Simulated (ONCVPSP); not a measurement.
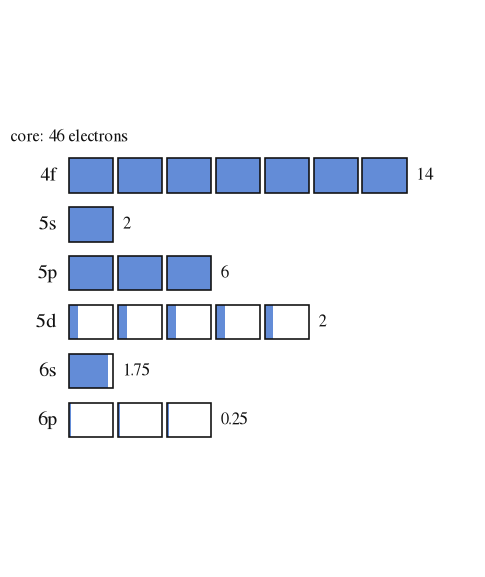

*The valence shells of the reference configuration: a box for each of the 2l + 1 orbitals, shaded by the share of the shell that is filled, with the electron count at the right.*

## Hf: pseudopotential generation (part 1 of 2)

- system: hafnium (Hf, Z = 72), core [Kr] 4d10, reference valence 4f14 5s2 5p6 5d2 6s1.75 6p0.25, valence charge 26.
- method: ONCV potential, LDA (Perdew-Wang 92), fully relativistic, made with ONCVPSP 4.0.1

### Results in brief

- outcome: generated, with a ghost state
- cutoffs needed: 170 Ha and 521 Ha (the cutoffs at which the residual kinetic energy of the hardest occupied pseudo-wave falls to 1 and 0.1 mHa per electron)
- ghost test: GHOST(-) flagged for p1/2 at -64.3 eV; GHOST(+) flagged for s at 32.3 eV
- configuration tests: 1 of 4 tests not solved
- rms error of d²Exc/dni dnj: 5.20 mHa without and 2.09 mHa with the model core
- largest excitation error among the tests solved: -1.8 meV (all-electron minus pseudo) for 4f14 5s2 5p6 5d2 6s0 6p0
- clearest signs, in the scattering phases, of states that the all-electron atom lacks: s near 1.2 Ha
- range over which the phases arctan(r R′/R) at the test radius agree within 0.05 rad (a looser test near the poles than one of phase shifts): s: up to about 1.0 Ha; p3/2: up to about 3.8 Ha; d5/2: over the whole range computed; d3/2: over the whole range computed; f7/2: over the whole range computed; f5/2: over the whole range computed; p1/2: not judged, the stored energies step over a narrow level
- hardware: 1 CPU thread, shared host
- wall time: 8.6 s

### Notes

The potential has a bound ghost state, so it can't be used as it stands. Warnings of the program, in the generation or the tests: psatom_r: WARNING lschvkbb convergence error n,l,kap,iter= 3 1 -2; psatom_r: WARNING lschvkbb convergence error n,l,kap,iter= 3 2 -3.

### Input
```
# ATOM AND REFERENCE CONFIGURATION
# atsym  z   nc   nv     iexc    psfile
  Hf 72.00    9    6  -001012      upf
#
#   n    l    f
    1    0    2.00
    2    0    2.00
    2    1    6.00
    3    0    2.00
    3    1    6.00
    3    2   10.00
    4    0    2.00
    4    1    6.00
    4    2   10.00
    4    3   14.00
    5    0    2.00
    5    1    6.00
    5    2    2.00
    6    0    1.75
    6    1    0.25
#
# PSEUDOPOTENTIAL AND OPTIMIZATION
# lmax
    3
#
#   l,   rc,      ep,       ncon, nbas, qcut
    0    1.75    0.00    4    7    6.20
    1    2.50    0.00    4    9    4.90
    2    2.40    0.00    3    8    7.60
    3    0.80    0.00    4    9   18.20
#
# LOCAL POTENTIAL
# lloc, lpopt,  rc(5),   dvloc0
    4    4    0.80    6.00
#
# VANDERBILT-KLEINMAN-BYLANDER PROJECTORs
# l, nproj, debl
    0    2    3.00
    1    2    1.30
    2    2    1.50
    3    2    3.00
#
# MODEL CORE CHARGE
# icmod, fcfact, rcfact
    1    0.70    0.00
#
# LOG DERIVATIVE ANALYSIS
# epsh1, epsh2, depsh
   -4.00    5.00    0.02
#
# OUTPUT GRID
# rlmax, drl
    6.00    0.01
#
# TEST CONFIGURATIONS
# ncnf
    4
# nvcnf
#   n    l    f
    6
    4    3   14.00
    5    0    2.00
    5    1    6.00
    5    2    2.00
    6    0    2.00
    6    1    0.00
#
    6
    4    3   14.00
    5    0    2.00
    5    1    6.00
    5    2    2.00
    6    0    1.00
    6    1    0.00
#
    6
    4    3   14.00
    5    0    2.00
    5    1    6.00
    5    2    2.00
    6    0    0.00
    6    1    0.00
#
    6
    4    3   14.00
    5    0    2.00
    5    1    6.00
    5    2    0.00
    6    0    0.00
    6    1    0.00
#
```

Launched with:
```bash
oncvpspr.x < Hf.dat > Hf.out
```

### Output (extracts)
```
ONCVPSP  (Optimized Norm-Conservinng Vanderbilt PSeudopotential)
relativistic version 4.0.1

#   n    l    f        energy (Ha)
    1    0    2.00    -2.3940545D+03
    2    0    2.00    -4.0922056D+02
    2    1    6.00    -3.4719202D+02    -3.9094674D+02
    3    0    2.00    -9.3227253D+01
    3    1    6.00    -7.5738308D+01    -8.5112332D+01
    3    2   10.00    -5.9915504D+01    -6.1961609D+01
    4    0    2.00    -1.8767709D+01
    4    1    6.00    -1.3291036D+01    -1.5444658D+01
    4    2   10.00    -7.4267540D+00    -7.8211438D+00
    4    3   14.00    -6.0956947D-01    -6.7379161D-01
    5    0    2.00    -2.4769251D+00
    5    1    6.00    -1.2450014D+00    -1.5333244D+00
    5    2    2.00    -1.1054462D-01    -1.2756982D-01
    6    0    1.75    -2.0237033D-01
    6    1    0.25    -5.6913099D-02    -7.2261416D-02

Reference configufation results
  iterations    37
  all-electron total energy (Ha)   -1.50886035D+04

Begin loop to  construct optimized pseudo wave functions
and semi-local pseudopoentials for all angular momenta

Calculating optimized projector #   1

 for l=   0

    Fraction of norm inside rc  0.934923
    Optimizing pswf for qcut=   6.19 a_B^-1,  ecut=  19.15 Ha
    Residual kinetic energy error=  6.67D-05 Ha

    Energy error per electron        Cutoff
         Ha          eV             Ha
         0.01000     0.27211       11.80
         0.00100     0.02721       15.55
         0.00010     0.00272       19.01
         0.00001     0.00027       39.30

Calculating optimized projector #   2

 for l=   0

    Fraction of norm inside rc  0.053278
    Optimizing pswf for qcut=   6.19 a_B^-1,  ecut=  19.15 Ha
    Residual kinetic energy error=  5.27D-05 Ha

    Energy error per electron        Cutoff
         Ha          eV             Ha
         0.01000     0.27211        8.85
         0.00100     0.02721       14.46
         0.00010     0.00272       18.22
         0.00001     0.00027       31.46

Calculating optimized projector #   1

 for l=   1

    Fraction of norm inside rc  0.971965
    Optimizing pswf for qcut=   4.90 a_B^-1,  ecut=  12.01 Ha
    Residual kinetic energy error=  8.13D-06 Ha

    Energy error per electron        Cutoff
         Ha          eV             Ha
         0.01000     0.27211        7.03
         0.00100     0.02721        8.91
         0.00010     0.00272       10.57
         0.00001     0.00027       12.13

Calculating optimized projector #   2

 for l=   1

    Fraction of norm inside rc  0.049380
    Optimizing pswf for qcut=   4.90 a_B^-1,  ecut=  12.01 Ha
    Residual kinetic energy error=  9.15D-07 Ha

    Energy error per electron        Cutoff
         Ha          eV             Ha
         0.01000     0.27211        4.69
         0.00100     0.02721        7.09
         0.00010     0.00272        9.03
         0.00001     0.00027       10.66

Calculating optimized projector #   1

 for l=   1

    Fraction of norm inside rc  0.985712
    Optimizing pswf for qcut=   4.90 a_B^-1,  ecut=  12.01 Ha
    Residual kinetic energy error=  2.26D-05 Ha

    Energy error per electron        Cutoff
         Ha          eV             Ha
         0.01000     0.27211        7.70
         0.00100     0.02721        9.50
         0.00010     0.00272       11.19
         0.00001     0.00027       18.10

Calculating optimized projector #   2

 for l=   1

    Fraction of norm inside rc  0.076070
    Optimizing pswf for qcut=   4.90 a_B^-1,  ecut=  12.01 Ha
    Residual kinetic energy error=  6.20D-06 Ha

    Energy error per electron        Cutoff
         Ha          eV             Ha
         0.01000     0.27211        5.61
         0.00100     0.02721        8.17
         0.00010     0.00272       10.15
         0.00001     0.00027       11.75

   Wellstate for l =  2  n =  7 kap= -3
     eigenvalue =   1.3895
     asymptotic potential =   1.8895
     half-point radius =  4.9621

Calculating optimized projector #   1

 for l=   2

    Fraction of norm inside rc  0.555515
    Optimizing pswf for qcut=   7.60 a_B^-1,  ecut=  28.91 Ha
    Residual kinetic energy error=  3.23D-10 Ha

    Energy error per electron        Cutoff
         Ha          eV             Ha
         0.01000     0.27211        8.64
         0.00100     0.02721       12.14
         0.00010     0.00272       15.31
         0.00001     0.00027       18.10

Calculating optimized projector #   2

 for l=   2

    Fraction of norm inside rc  0.140594
    Optimizing pswf for qcut=   7.60 a_B^-1,  ecut=  28.91 Ha
    Residual kinetic energy error=  2.08D-10 Ha

    Energy error per electron        Cutoff
         Ha          eV             Ha
         0.01000     0.27211        9.51
         0.00100     0.02721       12.92
         0.00010     0.00272       16.12
         0.00001     0.00027       18.90

   Wellstate for l =  2  n =  7 kap=  2
     eigenvalue =   1.3724

Calculating optimized projector #   1

 for l=   2

    Fraction of norm inside rc  0.595500
    Optimizing pswf for qcut=   7.60 a_B^-1,  ecut=  28.91 Ha
    Residual kinetic energy error=  2.68D-10 Ha

    Energy error per electron        Cutoff
         Ha          eV             Ha
         0.01000     0.27211        9.20
         0.00100     0.02721       12.75
         0.00010     0.00272       15.98
         0.00001     0.00027       18.78

Calculating optimized projector #   2

 for l=   2

    Fraction of norm inside rc  0.142899
    Optimizing pswf for qcut=   7.60 a_B^-1,  ecut=  28.91 Ha
    Residual kinetic energy error=  2.42D-10 Ha

    Energy error per electron        Cutoff
         Ha          eV             Ha
         0.01000     0.27211        9.94
         0.00100     0.02721       13.47
         0.00010     0.00272       16.77
         0.00001     0.00027       19.63

   Wellstate for l =  3  n =  5 kap= -4
     eigenvalue =   2.3904
     asymptotic potential =   2.8904
     half-point radius =  1.9769

Calculating optimized projector #   1

 for l=   3

    Fraction of norm inside rc  0.717211
    Optimizing pswf for qcut=  18.19 a_B^-1,  ecut= 165.42 Ha
    Residual kinetic energy error=  1.17D-03 Ha

    Energy error per electron        Cutoff
         Ha          eV             Ha
         0.01000     0.27211      146.68
         0.00100     0.02721      169.51
         0.00010     0.00272      518.59
         0.00001     0.00027      687.96

Calculating optimized projector #   2

 for l=   3

    Fraction of norm inside rc  0.082349
    Optimizing pswf for qcut=  18.19 a_B^-1,  ecut= 165.42 Ha
    Residual kinetic energy error=  5.49D-04 Ha

    Energy error per electron        Cutoff
         Ha          eV             Ha
         0.01000     0.27211      138.56
         0.00100     0.02721      160.04
         0.00010     0.00272      228.87
         0.00001     0.00027      450.15

   Wellstate for l =  3  n =  5 kap=  3
     eigenvalue =   2.3262

Calculating optimized projector #   1

 for l=   3

    Fraction of norm inside rc  0.729072
    Optimizing pswf for qcut=  18.19 a_B^-1,  ecut= 165.42 Ha
    Residual kinetic energy error=  1.24D-03 Ha

    Energy error per electron        Cutoff
         Ha          eV             Ha
         0.01000     0.27211      147.08
         0.00100     0.02721      170.34
         0.00010     0.00272      520.87
         0.00001     0.00027      690.93

Calculating optimized projector #   2

 for l=   3

    Fraction of norm inside rc  0.080422
    Optimizing pswf for qcut=  18.19 a_B^-1,  ecut= 165.42 Ha
    Residual kinetic energy error=  5.75D-04 Ha

    Energy error per electron        Cutoff
         Ha          eV             Ha
         0.01000     0.27211      138.93
         0.00100     0.02721      160.44
         0.00010     0.00272      230.86
         0.00001     0.00027      460.45

Construct Vanderbilt / Kleinmman-Bylander projectors

B matrix Hermiticity error, ll=  0  kap= -1
   1   2    2.6413D-04

  Orthonormal projector coefficients  1.5695E+01  2.1385E+00

B matrix Hermiticity error, ll=  1  kap= -2
   1   2    6.9522D-05

  Orthonormal projector coefficients  1.0379E+01  1.0553E+00

B matrix Hermiticity error, ll=  1  kap=  1
   1   2    1.0182D-04

  Orthonormal projector coefficients  7.2310E+00 -4.7136E+00

B matrix Hermiticity error, ll=  2  kap= -3
   1   2   -9.6712D-05

  Orthonormal projector coefficients  7.3111E+00  5.6211E-01

B matrix Hermiticity error, ll=  2  kap=  2
   1   2   -1.0185D-04

  Orthonormal projector coefficients  7.4780E+00  6.2638E-01

B matrix Hermiticity error, ll=  3  kap= -4
   1   2    1.1508D-03

  Orthonormal projector coefficients -4.5669E+01 -1.4268E+01

B matrix Hermiticity error, ll=  3  kap=  3
   1   2    1.1787D-03

  Orthonormal projector coefficients -4.5964E+01 -1.4436E+01

 Orthonormal scalar projector coefficients, l =  1
  9.0330E+00 -8.0402E-01  2.3218E-01  9.7438E-04

 Orthonormal spin-orbit projector coefficients, l =  1
  5.4810E+00  3.8288E-01  1.0945E-01 -2.8613E-02

 Orthonormal scalar projector coefficients, l =  2
  7.3749E+00  5.8942E-01  1.3051E-03  2.7094E-05

 Orthonormal spin-orbit projector coefficients, l =  2
 -1.6799E-01  6.6804E-02  9.3458E-03 -6.5132E-04

 Orthonormal scalar projector coefficients, l =  3
 -4.5795E+01 -1.4340E+01 -4.7556E-05 -6.5851E-06

 Orthonormal spin-orbit projector coefficients, l =  3
  9.4207E-02  4.4478E-02 -4.9619E-03 -1.0991E-03

Model core correction analysis
  based on d2Exc/dn_idn_j

d2excae - all-electron derivatives

   -1.931654D-02   -9.384070D-03   -6.883107D-03   -2.108711D-03
   -7.578494D-04   -3.016247D-04
   -9.384026D-03   -1.931311D-02   -1.694821D-02   -6.503326D-03
   -1.402897D-03   -5.941589D-04
   -6.883076D-03   -1.694821D-02   -1.689718D-02   -8.653383D-03
   -2.106669D-03   -6.405517D-04
   -2.108701D-03   -6.503332D-03   -8.653372D-03   -8.169571D-03
   -3.491373D-03   -7.369297D-04
   -7.578477D-04   -1.402896D-03   -2.106656D-03   -3.491420D-03
   -2.406494D-03   -5.285331D-04
   -3.016251D-04   -5.941639D-04   -6.405563D-04   -7.369602D-04
   -5.285546D-04   -1.321457D-04

d2excps - pseudofunction derivatives with no core correction

   -4.330375D-02   -1.869888D-02   -1.204245D-02   -2.989319D-03
   -1.525160D-03   -5.775536D-04
   -1.869889D-02   -2.499493D-02   -2.223100D-02   -8.883367D-03
   -1.867523D-03   -7.872846D-04
   -1.204241D-02   -2.223097D-02   -2.268127D-02   -1.193464D-02
   -2.839782D-03   -8.539123D-04
   -2.989295D-03   -8.883378D-03   -1.193463D-02   -1.104190D-02
   -4.621063D-03   -9.723668D-04
   -1.525170D-03   -1.867523D-03   -2.839750D-03   -4.621211D-03
   -3.159297D-03   -6.901719D-04
   -5.775597D-04   -7.872980D-04   -8.539260D-04   -9.724541D-04
   -6.902312D-04   -1.729251D-04

rms 2nd derivative error    5.197917E-03

Polynomial model core charge

d2excps - pseudofunction derivatives with core correction

   -2.499216D-02   -1.326993D-02   -9.347392D-03   -2.651378D-03
   -1.055196D-03   -4.226239D-04
   -1.326984D-02   -2.157135D-02   -2.015216D-02   -8.486805D-03
   -1.618020D-03   -6.833917D-04
   -9.347307D-03   -2.015210D-02   -2.125758D-02   -1.163049D-02
   -2.701365D-03   -7.864658D-04
   -2.651345D-03   -8.486795D-03   -1.163046D-02   -1.096156D-02
   -4.598148D-03   -9.595921D-04
   -1.055191D-03   -1.618008D-03   -2.701330D-03   -4.598296D-03
   -3.139172D-03   -6.827393D-04
   -4.226251D-04   -6.834011D-04   -7.864777D-04   -9.596793D-04
   -6.827987D-04   -1.695300D-04

rms 2nd derivative error    2.090842E-03

Pseudoatom total energy -304.296630

Diagnostic tests using Vanderbilt-Kleinman-Bylander pseudopotentials
  relativistic with J = L +/- 1/2 projectors

   l  kap   rcore       rmatch      e in        delta e    norm test   slope test

   0  -1   1.7596950   1.8131232  -2.4769251   0.0000002   1.0001702   1.0001640
   0  -1   1.7596950   1.8131232  -0.2023703   0.0000032   1.0000430   1.0000392

   1  -2   2.5044840   2.5805256  -1.2450014   0.0000006   1.0001169   1.0001137
   1   1   2.5044840   2.5805256  -1.5333244   0.0000216   0.9997696   0.9997684
   1  -2   2.5044840   2.5805256  -0.0569131   0.0000005   1.0000159   1.0000122
   1   1   2.5044840   2.5805256  -0.0722614   0.0000021   1.0000338   1.0000229

   2  -3   2.4017755   2.4746986  -0.1105446  -0.0000012   1.0000347   1.0000450
   2   2   2.4017755   2.4746986  -0.1275698   0.0000013   1.0000406   1.0000289
   2  -3   2.4017755   2.4746986   1.3894554   0.0000189   1.0001838   1.0001838
   2   2   2.4017755   2.4746986   1.3776226   0.0000208   1.0001811   1.0001811

   3  -4   0.8037147   0.8281173  -0.6095695  -0.0000578   1.0004631   1.0005512
   3   3   0.8037147   0.8281173  -0.6737916   0.0002735   1.0005456   1.0002512
   3  -4   0.8037147   0.8281173   2.3904305  -0.0000345   1.0009334   1.0009334
   3   3   0.8037147   0.8281173   2.3786724  -0.0000300   1.0009400   1.0009400

Diagnostic tests using Vanderbilt-Kleinman-Bylander pseudopotentials
  relativistic with scalar and spin-orbit non-local projectors

   l  kap   rcore       rmatch      e in        delta e    norm test   slope test

   0  -1   1.7596950   1.8131232  -2.4769251   0.0000002   1.0001702   1.0001640
   0  -1   1.7596950   1.8131232  -0.2023703   0.0000032   1.0000430   1.0000392

   1  -2   2.5044840   2.5805256  -1.2450014   0.0000006   1.0001175   1.0001143
   1   1   2.5044840   2.5805256  -1.5333244   0.0000205   0.9997841   0.9997825
   1  -2   2.5044840   2.5805256  -0.0569131  -0.0000040   0.9999364   1.0000381
   1   1   2.5044840   2.5805256  -0.0722614  -0.0000062   0.9999404   1.0000976

   2  -3   2.4017755   2.4746986  -0.1105446  -0.0001838   1.0000123   0.9984514
   2   2   2.4017755   2.4746986  -0.1275698  -0.0001962   1.0000639   0.9986865
   2  -3   2.4017755   2.4746986   1.3894554  -0.0002043   1.0000362   1.0000362
   2   2   2.4017755   2.4746986   1.3776226  -0.0001713   1.0000396   1.0000396

   3  -4   0.8037147   0.8281173  -0.6095695  -0.0000565   1.0004632   1.0005520
   3   3   0.8037147   0.8281173  -0.6737916   0.0002747   1.0005457   1.0002520
   3  -4   0.8037147   0.8281173   2.3904305  -0.0000339   1.0009335   1.0009335
   3   3   0.8037147   0.8281173   2.3786724  -0.0000294   1.0009402   1.0009402

Ghost test for J = L + 1/2

 Testing for bound ghosts
   n   l    E NL Schr. Eq   E Basis Diag.   E Cutoff

   1   0       -2.476925       -2.476841     61.43
   2   0       -0.202367       -0.147881     61.43

   2   1       -1.245001       -1.244939     63.50
   3   1       -0.056913       -0.025573     63.50

   3   2       -0.110546       -0.107691     59.67

   4   3       -0.609627       -0.597420    763.98

 Testing for highly-localized positive-energy ghosts
       l    <radius>/rc     E Basis Diag.   E Cutoff

       0        0.202864        1.185554     61.43  WARNING - GHOST(+)

Ghost test for J = L - 1/2

 Testing for bound ghosts
   n   l    E NL Schr. Eq   E Basis Diag.   E Cutoff

   1   0       -2.476925       -2.476841     61.43
   2   0       -0.202367       -0.147881     61.43

       1                       -2.362148     63.50  WARNING - GHOST(-)
   2   1       -1.533303       -1.533225     63.50
   3   1       -0.072259       -0.049626     63.50

   3   2       -0.127568       -0.125445     59.67

   4   3       -0.673518       -0.662771    763.98

 Testing for highly-localized positive-energy ghosts
       l    <radius>/rc     E Basis Diag.   E Cutoff

       0        0.202864        1.185554     61.43  WARNING - GHOST(+)

Test configuration 0
```

(Continued in part 2.)
